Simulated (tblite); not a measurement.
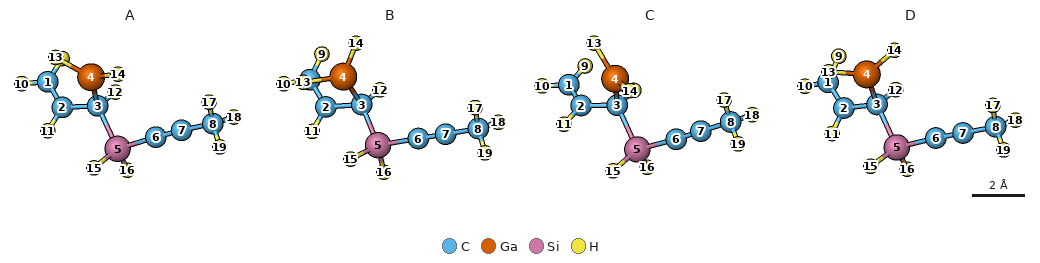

4 geometries from one relaxation of C$_{6}$H$_{11}$GaSi, in shuffled order. Style: ball-and-stick. Shown at a tilt.

Level of theory: tblite 0.8.0, GFN2-xTB geometry optimisation, gas phase. 

### Put them in the order of the run, from the start to the converged end.

B, D, A, C. They are steps 0, 61, 83, 163, at +71.9 kJ/mol, +9.44 kJ/mol, +4.38 kJ/mol relative to the last. The largest move after the best rigid fit is that of H14, 2.29 Å. By element the largest moves are H 2.29 Å, Ga 0.51 Å, C 0.39 Å, Si 0.29 Å. Some distances before and after: C1–Ga4 3.049 → 3.697 Å, Ga4–H14 1.417 → 1.587 Å, C3–Si5 1.827 → 1.907 Å, C3–Ga4 2.123 → 2.056 Å. Among the angles between lasting bonds that change: C2–C3–Ga4 91.3° → 105.1°, C3–Si5–C6 111.4° → 104.1°, Ga4–C3–H12 114.6° → 107.8°. Among other motions, groups turn about C2–C3 by about 35°. After 163 geometry steps the energy has fallen by 71.9 kJ/mol. Cost: 2.5 s on 1 thread of Arm Neoverse N1, with other jobs on the host.
